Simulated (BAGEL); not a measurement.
# singlet [BH2]+: levels of theory compared

We compute a comparison of 6 runs (HF/3-21G, B3LYP/cc-pVTZ, PBE0/cc-pVTZ, MRCI(4,6)/6-31G*, RI-MP2/cc-pVTZ, FCI/STO-3G) of singlet [BH2]+. 

The results are computed with BAGEL 1.2.2.

1 further run of the same task is left out (set aside as unsound or not needed).

**1. The molecule**

[BH2]+ has 3 atoms, charge +1, and is taken as a singlet. SMILES of the parent species: `[BH2]`. Geometry: relaxed at GFN2-xTB. That shape belongs to the parent species and isn't relaxed for this state.

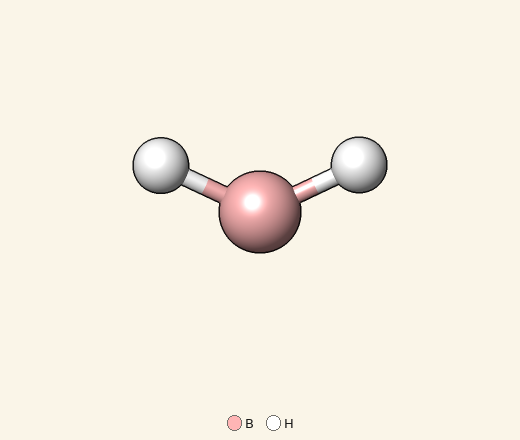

Viewed from a chosen angle; boron pink, hydrogen white.

**2. A single-point energy at HF/3-21G (density fitting with qzvpp-jkfit) (run 1)**

File input.json:

```json
{ "bagel": [

{
  "title": "molecule",
  "basis": "3-21g",
  "df_basis": "qzvpp-jkfit",
  "angstrom": "true",
  "geometry": [
    { "atom": "B", "xyz": [    0.262840,   -0.166230,    0.128640 ] },
    { "atom": "H", "xyz": [    0.280020,    0.985320,    0.260980 ] },
    { "atom": "H", "xyz": [   -0.542860,   -0.819090,   -0.389630 ] }
  ]
},
{ "title": "hf", "charge": 1 },
{ "title": "print", "file": "orbitals.molden", "orbitals": "true" }

]}
```

On the command line:

```sh
$ BAGEL_NUM_THREADS=1 BAGEL input.json > input.out
```

Output:

```text
* using 1 threads per process

  ===============================================================
  ===============================================================

  *** Geometry ***

  { "atom" : "B", "xyz" : [      0.496696,     -0.314129,      0.243094 ] },
  { "atom" : "H", "xyz" : [      0.529161,      1.861985,      0.493181 ] },
  { "atom" : "H", "xyz" : [     -1.025857,     -1.547856,     -0.736294 ] },

  Number of auxiliary basis functions:      111

  Since a DF basis is specified, we compute 2- and 3-index integrals:
    o Being stored without compression. Storage requirement is 0.000 GB

  Number of basis functions:       13
  Number of electrons      :        7

    * METHOD: MOLECULE                             0.01

  *** RHF ***

  === Nuclear Repulsion ===
     4.8182438468

      * DIIS with orbital gradients will be used.

  === RHF iteration (3-21g) ===
      0        -25.23897125          0.03779503           0.00
      1        -25.28063934          0.00795602           0.00
      2        -25.28228432          0.00185357           0.00
      3        -25.28237637          0.00028453           0.00
      4        -25.28237824          0.00002686           0.00
      5        -25.28237826          0.00000155           0.00
      6        -25.28237826          0.00000015           0.00
      7        -25.28237826          0.00000001           0.00
      8        -25.28237826          0.00000000           0.00
    * SCF iteration converged.

    * Permanent dipole moment:
           (   -0.357894,     0.226364,    -0.175164) a.u.

    * METHOD: HF                                   0.02

    * METHOD: PRINT                                0.00

  ===============================================================
```

Run time: 0.16 s. Hardware: 1 thread of Intel Xeon 6975P-C (Granite Rapids), shared host.

**3. A single-point energy at B3LYP/cc-pVTZ (density fitting with qzvpp-jkfit) (run 2)**

File dft.json:

```json
{ "bagel": [

{
  "title": "molecule",
  "basis": "cc-pvtz.json",
  "df_basis": "qzvpp-jkfit",
  "angstrom": true,
  "geometry": [
    { "atom": "B", "xyz": [    0.262840,   -0.166230,    0.128640 ] },
    { "atom": "H", "xyz": [    0.280020,    0.985320,    0.260980 ] },
    { "atom": "H", "xyz": [   -0.542860,   -0.819090,   -0.389630 ] }
  ]
},
{ "title": "ks", "xc_func": "b3lyp", "charge": 1 },
{ "title": "print", "file": "orbitals.molden", "orbitals": true }

]}
```

The basis set cc-pVTZ is read from a file made from the Basis Set Exchange's data (not shown).

On the command line:

```sh
$ BAGEL_NUM_THREADS=1 BAGEL dft.json > dft.out
```

Output:

```text
* using 1 threads per process

  ===============================================================
  ===============================================================

  *** Geometry ***

  { "atom" : "B", "xyz" : [      0.496696,     -0.314129,      0.243094 ] },
  { "atom" : "H", "xyz" : [      0.529161,      1.861985,      0.493181 ] },
  { "atom" : "H", "xyz" : [     -1.025857,     -1.547856,     -0.736294 ] },

  Number of auxiliary basis functions:      111

  Since a DF basis is specified, we compute 2- and 3-index integrals:
    o Being stored without compression. Storage requirement is 0.003 GB

  Number of basis functions:       58
  Number of electrons      :        7

    * METHOD: MOLECULE                             0.01

  *** Kohn-Sham DFT ***

    * Removing 3062 points whose weight is below 1.00e-10
    * Grid points: 41656

  === Nuclear Repulsion ===
     4.8182438468

       - DIIS with orbital gradients will be used.

  === KS iteration (b3lyp / cc-pvtz.json) ===
      0        -22.56167535          0.07951755           0.05
      1        -25.11149567          0.06661058           0.05
      2        -25.51299044          0.02555819           0.04
      3        -25.60479366          0.00312616           0.04
      4        -25.60579656          0.00040426           0.04
      5        -25.60580980          0.00001678           0.04
      6        -25.60580984          0.00000160           0.04
      7        -25.60580984          0.00000024           0.04
      8        -25.60580984          0.00000002           0.04
      9        -25.60580984          0.00000000           0.04
    * SCF iteration converged.

    * Permanent dipole moment:
           (   -0.294804,     0.186463,    -0.144285) a.u.

    * METHOD: KS                                   0.54

    * METHOD: PRINT                                0.00

  ===============================================================
```

Wall time 0.72 s (1 thread of Intel Xeon 6975P-C (Granite Rapids), shared host); peak memory 0.14 GiB.

Runs 3 to 5 aren't shown in full; the table further down has their settings and results.

**4. The energy at FCI/STO-3G (density fitting with qzvpp-jkfit) (run 6)**

File input.json:

```json
{ "bagel": [

{
  "title": "molecule",
  "basis": "sto-3g",
  "df_basis": "qzvpp-jkfit",
  "angstrom": "true",
  "geometry": [
    { "atom": "B", "xyz": [       0.262840,      -0.166230,       0.128640 ] },
    { "atom": "H", "xyz": [       0.280020,       0.985320,       0.260980 ] },
    { "atom": "H", "xyz": [      -0.542860,      -0.819090,      -0.389630 ] }
  ]
},

{ "title": "hf", "charge": 1 },

{ "title": "fci", "nstate": 1, "charge": 1, "ncore": 1 }

]}
```

On the command line:

```sh
$ BAGEL_NUM_THREADS=1 BAGEL input.json > input.out
```

Output:

```text
* using 1 threads per process

  ===============================================================
  ===============================================================

  *** Geometry ***

  { "atom" : "B", "xyz" : [      0.496696,     -0.314129,      0.243094 ] },
  { "atom" : "H", "xyz" : [      0.529161,      1.861985,      0.493181 ] },
  { "atom" : "H", "xyz" : [     -1.025857,     -1.547856,     -0.736294 ] },

  Number of auxiliary basis functions:      111

  Since a DF basis is specified, we compute 2- and 3-index integrals:
    o Being stored without compression. Storage requirement is 0.000 GB

  Number of basis functions:        7
  Number of electrons      :        7

    * METHOD: MOLECULE                             0.02

  *** RHF ***

[... 13 lines left out ...]
    * SCF iteration converged.
[... 1 line left out ...]
    * Permanent dipole moment:
[... 16 lines left out ...]
  o single displacement lists (alpha)
      length:           150
  o single displacement lists (beta)
      length:           150
 Constructing space of all determinants that can formed by removing 1 electron from 2 alpha and 2 beta electrons.

 Space is made up of 4 determinants.
  o forming links

     guess   0:   closed 11....               open ......

  === FCI iteration ===

      0  0       -25.13698924     1.66e-02      0.00
      1  0       -25.17629932     3.74e-03      0.00
      2  0       -25.17820151     9.43e-04      0.00
[... 9 lines of this table left out ...]
     12  0 *     -25.17834537     7.55e-11      0.00

     * ci vector, state   0, <S^2> = 0.0000
       22....     0.9845714491
       .2.2..    -0.0702732839
       .22...    -0.0659985916
       2....2    -0.0562900799

    * METHOD: FCI                                  0.00

  ===============================================================
```

Run time: 0.24 s. Hardware: 1 thread of Intel Xeon 6975P-C (Granite Rapids), shared host.

**5. Overview of the runs**

| run | level | iteration cap | active rule | energy (Eh) | wall time |
| --- | --- | --- | --- | --- | --- |
| 1 | HF/3-21G (density fitting with qzvpp-jkfit) | – | – | -25.282378 | 0.16 s |
| 2 | B3LYP/cc-pVTZ (density fitting with qzvpp-jkfit) | – | – | -25.605810 | 0.72 s |
| 3 | PBE0/cc-pVTZ (density fitting with qzvpp-jkfit) | – | – | -25.553807 | 0.74 s |
| 4 | MRCI(4,6)/6-31G* (density fitting with qzvpp-jkfit, spherical functions) | 200 | valence | -25.499731 | 9.9 s |
| 5 | RI-MP2/cc-pVTZ (density fitting with qzvpp-jkfit) | – | – | -25.512462 | 0.18 s |
| 6 | FCI/STO-3G (density fitting with qzvpp-jkfit) | – | – | -25.178345 | 0.24 s |

**6. Summary of results**

```
           quantity         value
run 6: total energy  -25.17835 Eh
```

**Reading.** Over runs 1, 2, 3 the HOMO–LUMO gap runs from 7.28 eV (B3LYP/cc-pVTZ) to 15.87 eV (HF/3-21G). The two ends differ in method and basis. Totals of different functionals can't be ranked against each other. In run 6 the basis is minimal, so the values are rough. All runs together took 12 s, the longest 9.9 s.
